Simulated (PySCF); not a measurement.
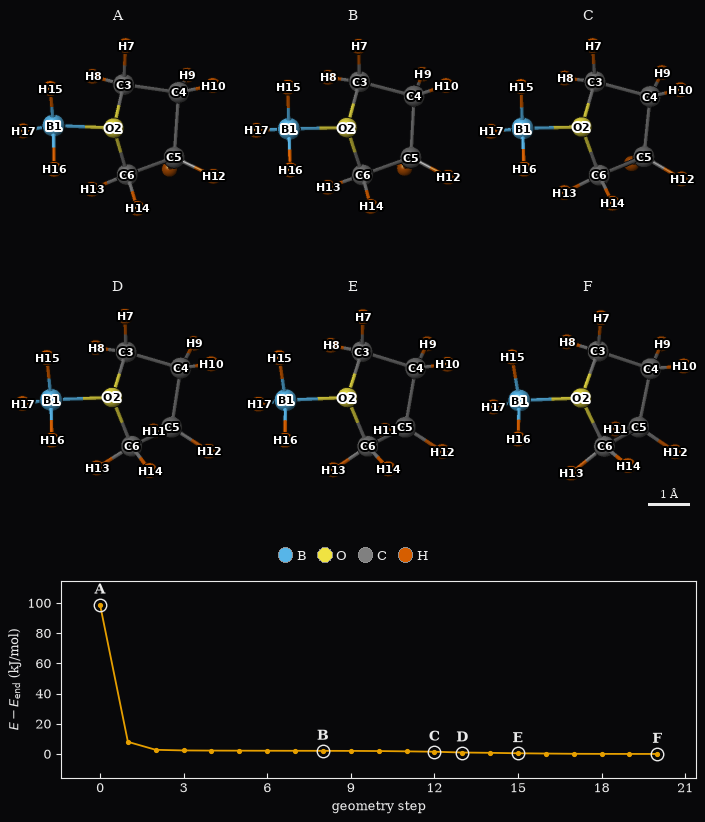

Frames of a relaxation of C4H11BO, marked on the history of the run. The picture is a ball-and-stick view, seen at a tilt.

The start comes from GFN2-xTB. Its atoms were then displaced at random by about 0.03 Å.

Theory: PBE0-D3(BJ)/def2-SVP geometry optimisation, gas phase (PySCF 2.14.0, density-fitted response routines). 

Describe the path.

Answer. The energy falls by 98.9 kJ/mol in 20 geometry steps. The largest move after the best rigid fit is that of H14, 0.68 Å. By element the largest moves are H 0.68 Å, C 0.24 Å, B 0.19 Å, O 0.07 Å. Among the contacts that change: C4–C5 1.636 → 1.527 Å, B1–H15 1.122 → 1.221 Å, B1–H16 1.318 → 1.221 Å, B1–H17 1.141 → 1.229 Å. Among the angles between lasting bonds that change: C3–C4–H10 119.4° → 110.4°, C4–C3–H7 106.8° → 115.6°, C5–C4–H9 105.4° → 113.3°. Among other motions, torsion angles change about C5–C6 by about 35°, O2–C6 by about 25°, C4–C5 by about 25°. The run took 5.5 min on 1 thread of AMD EPYC, with other jobs on the host. From step 0 to 8: B1 moves most (0.12 Å), energy −96.9 kJ/mol. From step 8 to 12: H atoms move most (0.23 Å), energy −0.59 kJ/mol. From step 12 to 13: H atoms move most (0.22 Å), energy −0.52 kJ/mol. From step 13 to 15: H13 moves most (0.11 Å), energy −0.50 kJ/mol. From step 15 to 20: H13 moves most (0.15 Å), energy −0.45 kJ/mol.
